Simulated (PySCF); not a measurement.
```yaml
atoms:
  - { symbol: C, position_ang: [-0.4105, -1.1316, -0.6540] }
  - { symbol: B, position_ang: [-0.6659, 0.0796, 0.2455] }
  - { symbol: B, position_ang: [1.4718, 0.2727, -1.4952] }
  - { symbol: B, position_ang: [0.6379, 1.2035, -0.2263] }
  - { symbol: B, position_ang: [1.0198, -0.4639, 0.0657] }
  - { symbol: C, position_ang: [0.6884, -1.0336, -1.5469] }
  - { symbol: H, position_ang: [-0.8286, -2.1178, -0.4319] }
  - { symbol: Si, position_ang: [-1.8361, 0.1795, 1.8740] }
  - { symbol: H, position_ang: [-2.5374, 1.5006, 1.9626] }
  - { symbol: H, position_ang: [-1.0605, 0.0003, 3.1424] }
  - { symbol: H, position_ang: [-2.8860, -0.8892, 1.8373] }
  - { symbol: H, position_ang: [2.5489, 0.5200, -1.9593] }
  - { symbol: H, position_ang: [0.9864, 2.2071, 0.3257] }
  - { symbol: H, position_ang: [1.7285, -0.9686, 0.8867] }
  - { symbol: H, position_ang: [1.1004, -1.9462, -1.9878] }
  - { symbol: H, position_ang: [-0.6982, 1.2264, -0.4165] }
  - { symbol: H, position_ang: [0.7125, 1.3606, -1.5615] }
```

Geometry: PBE0-D3(BJ)/def2-SVP.

Method: PBE0/pcSseg-1, SCF density, gas phase, non-relativistic in PySCF 2.14.0.

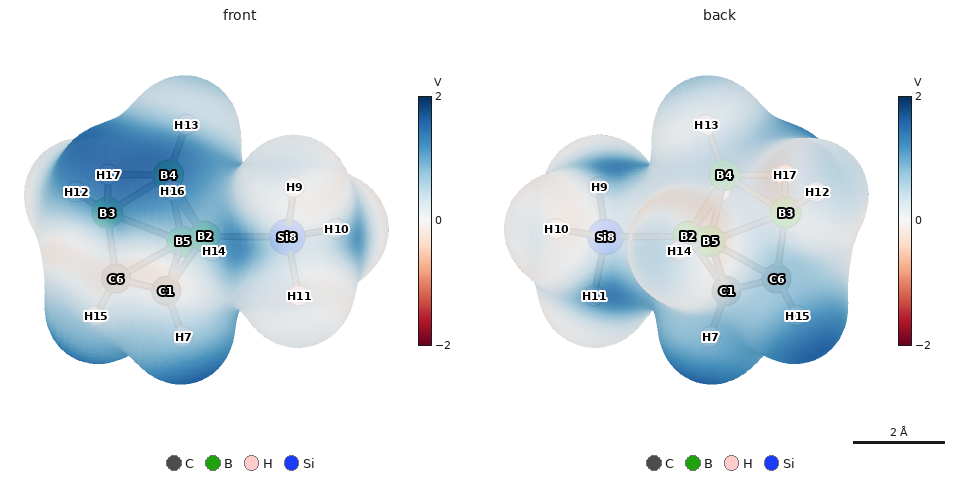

C$_{2}$H$_{10}$B$_{4}$Si. The molecular electrostatic potential painted on the density surface at 0.004 e/bohr³, seen from the front and from behind; the colour scale runs from red (negative) to blue (positive).

Which sites attract a positive test charge, and which a negative one?

A positive charge is drawn to the negative regions and a negative charge to the positive ones. The most negative region (about −0.2 V) lies over H14, the most positive (about +1.6 V, or +37 kcal/mol for a unit charge) over the B and H atoms.

Run time: the PBE0/pcSseg-1 NMR shielding run behind this (17 atoms in its input) took 29 s (wall time) on one thread of Arm Neoverse V1, with a peak memory of 1 GiB. The host was shared with other jobs.
